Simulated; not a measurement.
## ZnO: single-point calculation

- system: ZnO (slab, 4 atoms in the cell)
- method: DFT, PBE, all-electron PAW with datasets made for the crystal, scalar-relativistic, no spin polarisation

It belongs to a series of runs on one base structure; here: crystal datasets. Figures and captions count atoms from 1; the log counts them from 0 in places.

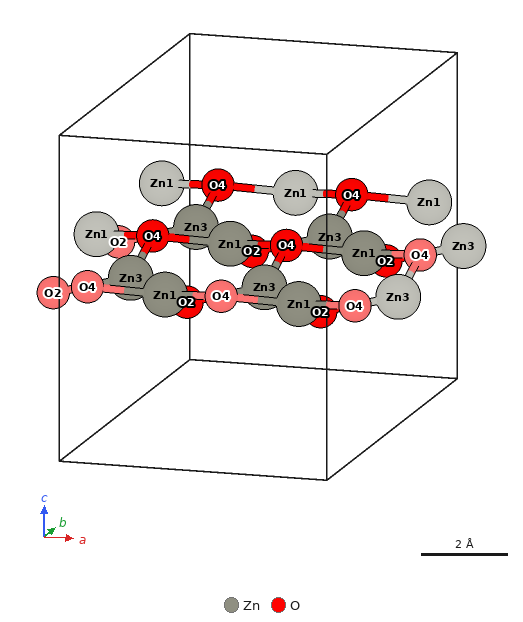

Fig. 1: The input geometry (ball-and-stick view of the 2 × 2 repeat of the cell, with the vacuum cut short, seen slightly off an axis; neighbours outside the cell are drawn fainter; atoms are numbered from 1 in the order of the input). Near neighbours in the crystal (not all of them lie inside the picture): Zn has 3 O at 1.87 to 1.88 Å; O has 3 Zn at 1.87 to 1.88 Å.

Input file
```yaml
crystal:
  lattice:
    - [3.2791047, 0.0, 0.0]
    - [0.0, 5.2939910131, 0.0]
    - [0.0, 0.0, 16.9466]
  atoms:
    - { symbol: Zn, position: [0.75, 0.0813865661, 0.5095939975] }
    - { symbol: O, position: [0.75, 0.4186134862, 0.474281696] }
    - { symbol: Zn, position: [0.25, 0.581387575, 0.4904059394] }
    - { symbol: O, position: [0.25, 0.9186123728, 0.5257183671] }
kpoints:
  mp_grid: { grid: [9, 6, 1] }
scf:
  occupations: { method: fermi_dirac, width: 0.02 }
hamiltonian:
  xc: pbe
  pseudopotentials: { kind: all_electron, datasets: crystal }
output:
  forces: true
  stress: true
  eigenvalues: true
efield:
  axis: 3
  amplitude: 0
  dipole_correction: true
```

Run on 1 thread of Intel Xeon (Sapphire Rapids), 64 GiB of memory available, shared host.

Launch command:
```bash
dft run input.yaml --threads 1 --pin off --max-ram 3584MiB --backend cpu --events-out ev --progress --plain --runs-dir out
```

Log
```
hamiltonian.pseudopotentials.datasets: crystal makes datasets for this crystal and solves the spheres of its atoms anew in each pass: cutoff 480.0 eV, the density's 1920.0 eV; recipe 3b3ef40b92ec.33, for an error of 0.50 meV an atom under PBE, 2.0 meV for the cell; an energy difference from a run of another recipe may be off by several times the error for the cell, under r2SCAN by more, where some 0.1 meV an atom stays at smaller errors; O in spheres of 0.852 Å, 6 of its electrons in bands; Zn in spheres of 1.016 Å, 12 of its electrons in bands, 8 on its site; only band paths and densities of states list, in semicore columns, the levels of the semicore shells that are solved separately: 3s of Zn, 3p of Zn
Engine: dft, x86_64-unknown-linux-gnu
Pseudopotentials: kind: all_electron
Pseudopotential: Zn, paw, valence charge 20, recommended cutoff 480 eV (normal), crystal/all_electron/pbe/scalar/gaussian/Zn, Koelling and Harmon's equation, gaussian nucleus
Pseudopotential: O, paw, valence charge 6, recommended cutoff 480 eV (normal), crystal/all_electron/pbe/scalar/gaussian/O, Koelling and Harmon's equation, gaussian nucleus
Functional definition: PBE
  parameter kappa = 0.804
  parameter beta = 0.06672455060314922
  exchange = pbe_x(kappa = kappa, mu = beta*pi^2/3)
  correlation = pbe_c(beta = beta)
Crystal: 4 atoms, lattice volume = 294.185 Å³
Basis set: ecut = 480 eV, 6993 PW (Γ), exchange–correlation on 48×80×250 points (8 copies of the dense FFT grid, shifted against one another)
Bands: 22, of which v1, the nominal top of the filled ones, is band 18 counted from 1 (17 counted from 0)
Symmetry: 2 space group operations
k-points: 20 of 54 (time reversal used)
Non-local potential: Zn, projectors of the file, l = 0: 1, l = 1: 1, l = 2: 2
Non-local potential: O, projectors of the file, l = 0: 1, l = 1: 2
PAW form: soft (Blöchl's): semilocal exchange-correlation on the pseudo side does not see the compensation charge
PAW one-centre angular grid: Zn, 590 points (default); XC on its mesh's 1823 points in the sphere
PAW one-centre angular grid: O, 110 points (default); XC on its mesh's 1891 points in the sphere
Initial density: superposition of atomic densities (neutral atoms: chi_scale 0, normalization atom)
Initial wavefunctions: pseudopotential atomic-orbital guess
Functional: x = pbe(κ = 0.804, μ = 0.2195149727645171), c = pbe(β = 0.06672455060314922)
iter 1 solved again at ethr=4.27e-2 eV; its pass at ethr=1.00e-1 eV (dr2=1.54e1 eV) is discarded
SCF iter   1: F=—  HF=-101846.685057 eV  |F-HF|=—  |Δ(HF+E_count)|=         —  Δρ=6.96e-2  dr2=1.54e1  ethr=4.27e-2  p=0.000 e·Å  D=7.63e-13 V/Å  ΔV_dip=-0.00 eV  dr2_dipole=7.57e-10  V_vac-E_F(+/−)=6.61/6.61 eV  ⟨swp⟩=2.5  Hψ=2322  notcnv=0
efield: sawtooth ramp at fractional position 0.9500 (placed from the atoms, in the widest stretch of the axis that holds none; the zero of the levels goes with the place), width 0.1000; the density the first Hamiltonian is built on has a dipole p = 0.000 e·Å; the dipole correction subtracts the counter field D = 7.63e-13 V/Å, which shifts the + side's vacuum level by -0.00 eV against the − side's; the planar-averaged density in the ramp window peaks in size at 9.2e-7 e/Å³
preconditioner: auto → Resta (q_TF=auto, 1.922 Å⁻¹)  ε∞=2.3  [insulator: Δε(μ)=2.912 eV  Ē_g=11.617 eV  σ=0.020 eV  W_gap=1.00  n_scr=30 (ndim 8)  ℏωp=13.0 eV  f_vac=0.747  D(μ)=0.00/eV (n_scr^D=0)  ε∞_Penn≈2.3  vacuum switching on, ρ_ref=9.8e-3 e/Å³]
SCF iter   2: F=—  HF=-101843.142670 eV  |F-HF|=—  |Δ(HF+E_count)|=    3.54e0  Δρ=4.08e-2  dr2=2.39e0  ethr=4.27e-2  p=0.000 e·Å  D=8.29e-6 V/Å  ΔV_dip=-0.00 eV  dr2_dipole=7.71e-9  V_vac-E_F(+/−)=4.59/4.59 eV  ⟨swp⟩=4.2  Hψ=1180  notcnv=0  defer=8
iter 3 solved again at ethr=6.47e-4 eV; its pass at ethr=6.63e-3 eV (dr2=2.33e-1 eV) is discarded
SCF iter   3: F=—  HF=-101842.603340 eV  |F-HF|=—  |Δ(HF+E_count)|=   5.39e-1  Δρ=9.85e-3  dr2=2.36e-1  ethr=6.47e-4  p=-0.000 e·Å  D=-6.38e-6 V/Å  ΔV_dip=0.00 eV  dr2_dipole=1.01e-9  V_vac-E_F(+/−)=5.00/5.00 eV  ⟨swp⟩=3.3  Hψ=2264  notcnv=0  defer=6
SCF iter   4: F=—  HF=-101842.581903 eV  |F-HF|=—  |Δ(HF+E_count)|=   2.14e-2  Δρ=6.08e-3  dr2=6.57e-2  ethr=6.47e-4  p=0.000 e·Å  D=2.33e-5 V/Å  ΔV_dip=-0.00 eV  dr2_dipole=8.30e-9  V_vac-E_F(+/−)=4.63/4.63 eV  ⟨swp⟩=4.6  Hψ=1356  notcnv=0  defer=7
SCF iter   5: F=—  HF=-101842.547041 eV  |F-HF|=—  |Δ(HF+E_count)|=   3.49e-2  Δρ=1.32e-3  dr2=4.34e-3  ethr=1.82e-4  p=0.000 e·Å  D=6.55e-6 V/Å  ΔV_dip=-0.00 eV  dr2_dipole=7.57e-10  V_vac-E_F(+/−)=4.54/4.54 eV  ⟨swp⟩=3.8  Hψ=1230  notcnv=0  defer=11
SCF iter   6: F=—  HF=-101842.549840 eV  |F-HF|=—  |Δ(HF+E_count)|=   2.80e-3  Δρ=5.25e-4  dr2=1.41e-3  ethr=1.21e-5  p=-0.000 e·Å  D=-9.00e-6 V/Å  ΔV_dip=0.00 eV  dr2_dipole=6.89e-10  V_vac-E_F(+/−)=4.56/4.56 eV  ⟨swp⟩=4.0  Hψ=1209  notcnv=0  defer=15
SCF iter   7: F=—  HF=-101842.549612 eV  |F-HF|=—  |Δ(HF+E_count)|=   2.28e-4  Δρ=1.48e-4  dr2=1.04e-4  ethr=3.91e-6  p=-0.000 e·Å  D=-8.28e-7 V/Å  ΔV_dip=0.00 eV  dr2_dipole=6.69e-11  V_vac-E_F(+/−)=4.53/4.53 eV  ⟨swp⟩=3.8  Hψ=1140  notcnv=0  defer=8
SCF iter   8: F=—  HF=-101842.549593 eV  |F-HF|=—  |Δ(HF+E_count)|=   1.95e-5  Δρ=3.44e-5  dr2=2.16e-6  ethr=2.89e-7  p=0.000 e·Å  D=2.61e-6 V/Å  ΔV_dip=-0.00 eV  dr2_dipole=4.68e-10  V_vac-E_F(+/−)=4.52/4.52 eV  ⟨swp⟩=3.4  Hψ=1016  notcnv=0  defer=5
SCF iter   9: F=—  HF=-101842.549593 eV  |F-HF|=—  |Δ(HF+E_count)|=   9.77e-8  Δρ=1.31e-5  dr2=4.06e-7  ethr=6.00e-9  p=-0.000 e·Å  D=-7.75e-6 V/Å  ΔV_dip=0.00 eV  dr2_dipole=2.58e-9  V_vac-E_F(+/−)=4.52/4.52 eV  ⟨swp⟩=3.2  Hψ=975  notcnv=0  defer=3
SCF iter  10: F=—  HF=-101842.549593 eV  |F-HF|=—  |Δ(HF+E_count)|=   3.70e-8  Δρ=9.14e-6  dr2=2.15e-7  ethr=1.13e-9  p=0.000 e·Å  D=6.26e-6 V/Å  ΔV_dip=-0.00 eV  dr2_dipole=1.59e-9  V_vac-E_F(+/−)=4.52/4.52 eV  ⟨swp⟩=3.5  Hψ=1067  notcnv=0  defer=1
SCF iter  11: F=-101842.549593 eV  HF=-101842.549593 eV  |F-HF|=2.76e-8  |Δ(HF+E_count)|=   3.41e-8  Δρ=3.40e-6  dr2=3.26e-8  ethr=5.98e-10  p=0.000 e·Å  D=2.07e-6 V/Å  ΔV_dip=-0.00 eV  dr2_dipole=2.38e-10  V_vac-E_F(+/−)=4.52/4.52 eV  ⟨swp⟩=2.5  Hψ=812  notcnv=0  defer=1
SCF 1 converged in 11 iterations: F = -101842.549589 eV  dr2 = 3.26e-8
  Residual-converged pass: ⟨swp⟩=4.0  Hψ=1199  notcnv=0  max |occ|·‖R‖ = 6.5e-6 eV (tolerance 6.7e-6 eV)  dr2=2.82e-8  dr2_onsite=1.02e-8  max |Δocc| = 0.0e0
  greatest PAW one-centre occupation: 0.949 electrons in one spin orbital (limit 2), on the Zn atom at site 2 (counted from 0), in its partial waves of l = 2
```

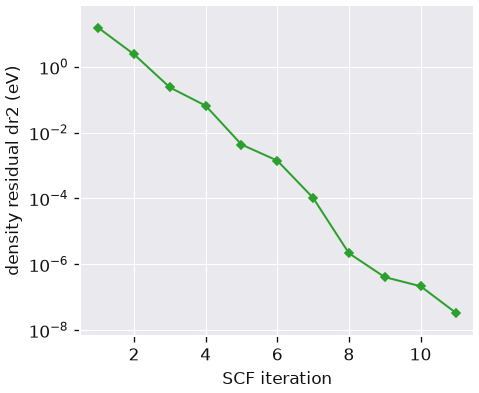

Fig. 2: Convergence of the self-consistent field: density residual dr2 against the SCF iteration. The residual falls at every step.

```
SCF converged after 11 iterations
Free energy (F): -101842.549589 eV
Harris-Foulkes:  -101842.549589 eV  (|F-HF|=2.76e-8)
Internal energy: -101842.549589 eV  (E = F + TS)
E sigma→0 (E₀):  -101842.549589 eV
Past the cutoff: the bands carry plane waves up to 1.75 times it, of which those up to 1.5 times it add -0.000252 eV an atom, each by itself; the spheres take 0.000390 eV an atom off the energy for waves past 1.75 times it
By the cutoff:   a pressure is off by up to 0.005 GPa (1.2 times the spheres' own share and the shells' term, over an atom's volume, and 0.004 GPa: a bound that held against runs at twice the plane waves)
Past the cutoffs: a stress includes 0.0005 GPa for waves and charges beyond them, in addition to the slope of what the spheres take
In the spheres:  the bands' charges fall short by 1.0e-6 e at most (sound up to 1e-3), those of shells solved beside the bands by 1.0e-7 e (sound up to 5e-4)
Fermi energy:    -2.161887 eV
Dipole field:    D = -0.000013 V/Å  (p = -0.000022 e·Å, saw-weighted, corrected)
Work function:   Φ+ = 4.5167 eV   Φ− = 4.5165 eV
Levels:          The Fermi level and band energies are counted from a zero that moves with the ramp; work functions are not
--- Per-component energies (eV) ---
  E_band       = -307.880761
  E_kinetic    = 669.999308
  E_local      = -42204.844723  (includes V_loc(G=0)·N_el)
  E_nonlocal   = 401.559792
  E_hartree    = 20534.012409
  E_xc         = -258.527460
  E_vxc        = -313.649581  (∫ρ·V_xc dr)
  E_paw        = -105608.410626  (= ΣΔE_a)
  E_vpaw       = -14977.368749  (= ΣTr[D̂ρ^β])
  E_efield     = 0.000000  (sawtooth field / dipole correction)
  E_vefield    = -0.000000  (∫n·V_field dr)
  E_ewald      = 9575.258976
  E_smearing   = -0.000000  (= −TS)
  E_closure    = 15048.402735  (closes the sum)
  Σ components = -101842.549589   (vs F -101842.549589, Δ=0.00e0)
  The terms above E_closure are by the made datasets' own strengths, without shells solved beside the bands.
--- Forces (eV/Å), atoms counted from 1 ---
  atom   1  Zn     0.00000000     0.00205306     0.00113115
  atom   2  O      0.00000000    -0.00203662    -0.00164406
  atom   3  Zn     0.00000000     0.00185716    -0.00117523
  atom   4  O      0.00000000    -0.00187524     0.00161719
  max |Σ_I F_I| component: 7.10e-5 eV/Å
--- Stress (GPa, compression-positive) ---
        1.012548       0.000000       0.000000
        0.000000       1.333444       0.000049
        0.000000       0.000049       0.001007
  P = ⅓ Tr σ = 0.7823 GPa (7.823 kbar)
  It holds what live shells' own plane waves past their cutoff add
--- Band table (eV; the first three rows and the last of 20) ---
  k-point 0: bands = ["-20.7136", "-20.1727", "-9.3779", "-9.1917", "-8.9997", "-8.4233", "-8.3736", "-7.9111", "-7.9012", "-7.8949", "-7.8303", "-7.7404", "-6.7306", "-5.3077", "-5.0252", "-4.4765", "-3.0713", "-3.0705", "-1.2669", "1.4247"]
  k-point 1: bands = ["-20.6784", "-20.2100", "-9.3275", "-9.2084", "-9.0670", "-8.4689", "-8.3958", "-7.9230", "-7.9057", "-7.8895", "-7.8358", "-7.7257", "-6.6742", "-5.0676", "-4.8728", "-4.7033", "-3.1976", "-3.1923", "-0.9251", "1.5000"]
  k-point 2: bands = ["-20.5816", "-20.3111", "-9.2399", "-9.1818", "-9.1811", "-8.6976", "-8.3122", "-8.0260", "-7.8910", "-7.8571", "-7.8507", "-7.7549", "-6.3668", "-5.2318", "-4.5344", "-4.4840", "-3.5267", "-3.5040", "-0.1453", "1.5732"]
  k-point 19: bands = ["-20.1914", "-20.1911", "-9.1577", "-9.1577", "-8.5431", "-8.5431", "-8.2457", "-8.2457", "-7.8518", "-7.8518", "-7.7025", "-7.7025", "-6.7418", "-6.7418", "-4.8803", "-4.8803", "-4.1391", "-4.1389", "2.8019", "2.8019"]
```

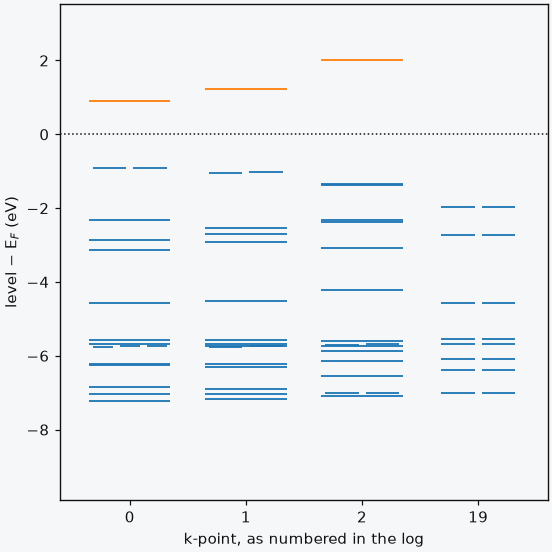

Fig. 3: Kohn–Sham levels near the Fermi level (dotted) at the few k-points that the log prints; levels within 0.02 eV of each other stand side by side. Among these points the highest filled and lowest empty levels are 1.80 eV apart, which is the gap on the mesh.

Key numbers

```tsv
quantity	value
outcome	converged
electrons in bands (core shells apart)	36
free energy	−101842.5496 eV
Fermi energy	−2.162 eV
gap on the k-point mesh	1.80 eV
largest force (length of the vector)	0.003 eV/Å
wall time	55 s
peak memory	1.3 GiB
```
